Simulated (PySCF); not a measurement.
C5H6F2: geometry relaxation

C5H6F2, computed with PBE0-D3(BJ)/def2-SVP geometry optimisation, gas phase (PySCF 2.14.0).

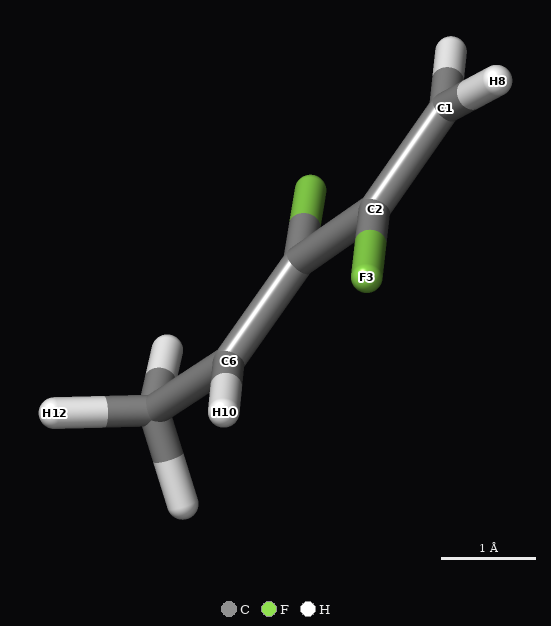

Figure 1. The starting structure (stick view, seen at a tilt; atoms are numbered from 1 in the order of the input). Bond lengths as drawn: C–C 1.30 to 1.50 Å, C–F 1.36 Å and C–H 1.05 to 1.09 Å.

The input
```
{"job": {"xc": "PBE0", "basis": "def2-SVP", "d3": "d3bj", "grid": 1, "shake": 0.01, "kind": "geom"}, "charge": 0, "multiplicity": 1}
C     -2.577610    -0.434530    -0.461420
C     -1.475820     0.282520    -0.417050
F     -1.479340     1.584060    -0.802130
C     -0.134620    -0.195400     0.014960
F     -0.184290    -1.507960     0.381640
C      0.955480     0.515520     0.064230
C      2.285850    -0.016060     0.514360
H     -3.496270     0.046470    -0.811630
H     -2.616390    -1.433650    -0.145220
H      0.910810     1.541810    -0.231800
H      3.001420     0.089380    -0.275330
H      2.640600     0.561960     1.373880
H      2.175990    -1.050990     0.785180
```

The first line tells a small driver script what to run in PySCF; the rest is the geometry in Å.

Run on 1 CPU thread, shared host.

Launch command:
```bash
OMP_NUM_THREADS=1 python <driver script> task.json out
```

What the program printed
```
step   0  E = -393.06946235  max force = 0.055761
step   1  E = -393.07400752  max force = 0.011521
step   2  E = -393.07514218  max force = 0.005033
step   3  E = -393.07541374  max force = 0.005337
step   4  E = -393.07566453  max force = 0.001265
step   5  E = -393.07574427  max force = 0.000627
step   6  E = -393.07574074  max force = 0.001000
step   7  E = -393.07575800  max force = 0.000283
optimisation converged
```

Trajectory as extended XYZ (Å, eV, eV/Å), 8 frames, from step=0 to step=7
```
13
Properties=species:S:1:pos:R:3:forces:R:3 step=0 energy=-10695.96487
C    -2.5776   -0.4345   -0.4614   -1.1080   1.2657  -0.5520
C    -1.4758    0.2825   -0.4170    1.5545   0.9209  -0.0093
F    -1.4793    1.5841   -0.8021    0.0971  -0.8672   0.2422
C    -0.1346   -0.1954    0.0150   -2.8673  -1.4184  -0.1383
F    -0.1843   -1.5080    0.3816    0.2653   0.9131  -0.2090
C     0.9555    0.5155    0.0642    2.2711   0.0453   0.4994
C     2.2858   -0.0161    0.5144   -1.2874   0.6553   0.2697
H    -3.4963    0.0465   -0.8116    0.0692  -0.0816   0.0385
H    -2.6164   -1.4337   -0.1452    0.1234  -1.5510   0.4541
H     0.9108    1.5418   -0.2318   -0.2657   0.8091  -0.2969
H     3.0014    0.0894   -0.2753    0.8288   0.0415  -0.7435
H     2.6406    0.5620    1.3739    0.1593   0.0405   0.1893
H     2.1760   -1.0510    0.7852    0.1595  -0.7732   0.2559
13
Properties=species:S:1:pos:R:3:forces:R:3 step=1 energy=-10696.08855
C    -2.5577   -0.4739   -0.6333    0.1128  -0.4436   0.1214
C    -1.4189    0.2198   -0.5945   -0.1079  -0.1846  -0.1367
F    -1.2888    1.3549   -1.2803   -0.0528   0.2258   0.1353
C    -0.1976   -0.1711    0.0937    0.5924   0.3050   0.1380
F    -0.2688   -1.3507    0.7117   -0.1460  -0.2749  -0.0976
C     0.9429    0.5393    0.1261   -0.4617   0.0668  -0.0260
C     2.2216    0.0595    0.7063    0.1201  -0.0664  -0.1665
H    -3.4067   -0.0989   -1.1999   -0.0781   0.0109  -0.0822
H    -2.6126   -1.4611   -0.1524   -0.0345   0.4323   0.0080
H     0.8912    1.5414   -0.3099    0.0801  -0.1253  -0.1534
H     3.0190    0.1423   -0.0584   -0.0610  -0.0349   0.1876
H     2.5413    0.6643    1.5693    0.0015   0.0339   0.0322
H     2.1458   -0.9915    1.0185    0.0352   0.0548   0.0399
13
Properties=species:S:1:pos:R:3:forces:R:3 step=2 energy=-10696.11943
C    -2.5510   -0.4859   -0.6275   -0.0058  -0.0103  -0.0325
C    -1.4220    0.2244   -0.6090    0.0011   0.2356   0.0678
F    -1.3492    1.4357   -1.1649   -0.0536  -0.0231  -0.1314
C    -0.1714   -0.1840    0.0222   -0.0576  -0.1107  -0.1626
F    -0.2726   -1.4120    0.5429    0.2588  -0.0138   0.2306
C     0.9664    0.5217    0.0686   -0.1617  -0.1100   0.0948
C     2.2160    0.0696    0.7376    0.0588  -0.0592  -0.1650
H    -3.4345   -0.1139   -1.1477    0.0012   0.0548   0.0649
H    -2.5901   -1.4462   -0.1142    0.0367  -0.0015  -0.1077
H     0.9487    1.4912   -0.4346   -0.0477   0.0292   0.0817
H     3.0576    0.0910    0.0248    0.0191  -0.0198   0.0490
H     2.4946    0.7346    1.5718   -0.0438   0.0284  -0.0070
H     2.1180   -0.9521    1.1270   -0.0056   0.0005   0.0173
13
Properties=species:S:1:pos:R:3:forces:R:3 step=3 energy=-10696.12682
C    -2.5581   -0.4747   -0.6375    0.0097   0.0218  -0.0087
C    -1.4168    0.2140   -0.6023   -0.1160  -0.1365   0.1112
F    -1.3407    1.4273   -1.1552    0.1054  -0.0538   0.0013
C    -0.1690   -0.2177    0.0276    0.1522   0.0681  -0.0354
F    -0.2094   -1.4328    0.5897   -0.2744   0.0968  -0.0937
C     0.9545    0.5054    0.0650    0.0977   0.0483   0.0058
C     2.2146    0.0750    0.7298    0.0065  -0.0077  -0.0570
H    -3.4352   -0.0598   -1.1363    0.0102  -0.0058   0.0333
H    -2.6154   -1.4486   -0.1580    0.0162  -0.0825  -0.0148
H     0.9167    1.4732   -0.4393    0.0022   0.0338   0.0583
H     3.0599    0.1010    0.0234    0.0130   0.0003  -0.0075
H     2.4776    0.7546    1.5574   -0.0124   0.0126  -0.0020
H     2.1320   -0.9428    1.1326   -0.0104   0.0045   0.0093
13
Properties=species:S:1:pos:R:3:forces:R:3 step=4 energy=-10696.13364
C    -2.5539   -0.4824   -0.6338   -0.0081   0.0314  -0.0220
C    -1.4220    0.2216   -0.6016    0.0607  -0.0184  -0.0418
F    -1.3344    1.4201   -1.1831   -0.0521   0.0230   0.0479
C    -0.1741   -0.1976    0.0315   -0.0219   0.0082   0.0650
F    -0.2617   -1.4015    0.6089    0.0449  -0.0374  -0.0354
C     0.9575    0.5140    0.0751    0.0035  -0.0047  -0.0427
C     2.2203    0.0682    0.7222   -0.0181  -0.0025   0.0286
H    -3.4396   -0.0755   -1.1221   -0.0004  -0.0194  -0.0306
H    -2.5895   -1.4685   -0.1743   -0.0081   0.0235   0.0435
H     0.9225    1.4929   -0.4076    0.0055  -0.0055  -0.0242
H     3.0623    0.0994    0.0114   -0.0174   0.0023  -0.0079
H     2.4889    0.7375    1.5565    0.0141  -0.0024   0.0071
H     2.1343   -0.9539    1.1137   -0.0029   0.0017   0.0125
13
Properties=species:S:1:pos:R:3:forces:R:3 step=5 energy=-10696.13581
C    -2.5525   -0.4820   -0.6343    0.0042  -0.0302   0.0096
C    -1.4213    0.2228   -0.5995   -0.0187   0.0219  -0.0150
F    -1.3471    1.4301   -1.1642    0.0171   0.0136   0.0075
C    -0.1704   -0.1962    0.0280   -0.0323   0.0039  -0.0242
F    -0.2482   -1.4093    0.5875    0.0196   0.0001   0.0068
C     0.9602    0.5170    0.0691   -0.0095  -0.0306   0.0065
C     2.2167    0.0675    0.7258    0.0190   0.0080  -0.0068
H    -3.4383   -0.0829   -1.1289    0.0056   0.0092   0.0016
H    -2.5885   -1.4632   -0.1643    0.0003  -0.0025  -0.0041
H     0.9297    1.4928   -0.4205   -0.0084   0.0051   0.0182
H     3.0602    0.0865    0.0165    0.0020  -0.0048   0.0007
H     2.4888    0.7414    1.5555    0.0039   0.0020  -0.0031
H     2.1213   -0.9504    1.1262   -0.0028   0.0045   0.0023
13
Properties=species:S:1:pos:R:3:forces:R:3 step=6 energy=-10696.13572
C    -2.5541   -0.4813   -0.6369   -0.0077   0.0334  -0.0227
C    -1.4230    0.2235   -0.5981    0.0271  -0.0129   0.0318
F    -1.3416    1.4356   -1.1519   -0.0340  -0.0196  -0.0059
C    -0.1742   -0.2022    0.0287    0.0514  -0.0244   0.0052
F    -0.2496   -1.4175    0.5839   -0.0179   0.0021   0.0007
C     0.9575    0.5090    0.0714    0.0098   0.0393  -0.0146
C     2.2196    0.0699    0.7251   -0.0207  -0.0211  -0.0028
H    -3.4374   -0.0765   -1.1313   -0.0093  -0.0029   0.0071
H    -2.5930   -1.4640   -0.1702    0.0085  -0.0032  -0.0112
H     0.9232    1.4846   -0.4183   -0.0045   0.0156   0.0201
H     3.0600    0.0873    0.0121   -0.0015  -0.0051  -0.0044
H     2.4927    0.7510    1.5486   -0.0026   0.0024  -0.0068
H     2.1304   -0.9452    1.1337    0.0013  -0.0036   0.0035
13
Properties=species:S:1:pos:R:3:forces:R:3 step=7 energy=-10696.13619
C    -2.5528   -0.4826   -0.6369   -0.0021   0.0096  -0.0077
C    -1.4230    0.2241   -0.5964    0.0052  -0.0060   0.0114
F    -1.3475    1.4365   -1.1500   -0.0067  -0.0038   0.0055
C    -0.1724   -0.1993    0.0287    0.0124  -0.0058  -0.0061
F    -0.2469   -1.4143    0.5846   -0.0078   0.0002  -0.0060
C     0.9584    0.5134    0.0709    0.0073   0.0078  -0.0034
C     2.2185    0.0680    0.7238   -0.0059  -0.0012   0.0031
H    -3.4379   -0.0780   -1.1283   -0.0032  -0.0027   0.0026
H    -2.5885   -1.4674   -0.1747    0.0026  -0.0031  -0.0048
H     0.9245    1.4908   -0.4152   -0.0040   0.0083   0.0146
H     3.0589    0.0810    0.0107   -0.0006  -0.0041  -0.0051
H     2.4949    0.7483    1.5468    0.0030   0.0012  -0.0047
H     2.1245   -0.9464    1.1329   -0.0003  -0.0005   0.0005
```

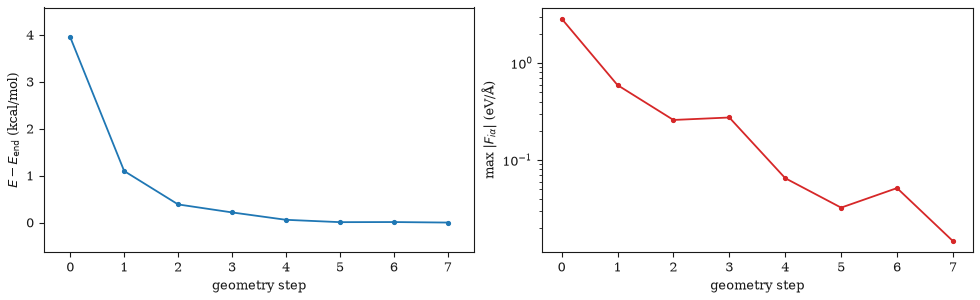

Figure 2. Progress of the relaxation, step by step (steps are counted from 0).

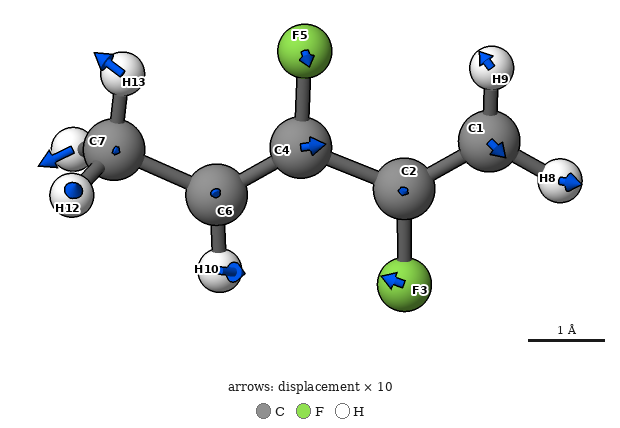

Figure 3. The starting structure with the displacements as blue arrows, magnified 10 times (ball-and-stick view, seen at a tilt). The two geometries are laid on each other by the best rigid fit. Over 7 geometry steps the energy falls by 3.95 kcal/mol. Largest force component: 2.9 eV/Å at the start, 0.015 eV/Å at the end. The atom that moves furthest after the best rigid fit is H11 (0.053 Å). Largest moves by element: H 0.053 Å, C 0.036 Å, F 0.035 Å. Among the contacts that change: C1–H9 1.049 → 1.088 Å, C4–C6 1.302 → 1.337 Å, C7–H11 1.071 → 1.102 Å, C2–C4 1.488 → 1.461 Å. Among the angles that change: C2–C1–H9 122.7° → 119.6°, C4–C6–H10 118.6° → 115.9°, C6–C7–H13 109.0° → 111.6°. (Atoms are counted from 1 in the order of the input.)

Summary

- outcome: converged
- total energy: −393.075758 hartree
- dipole moment: 0.73 D
- point group: C1
- wall time: 52 s
- peak memory: 0.53 GiB

Hardware: one thread of Arm Neoverse V1. The machine was shared with other jobs.
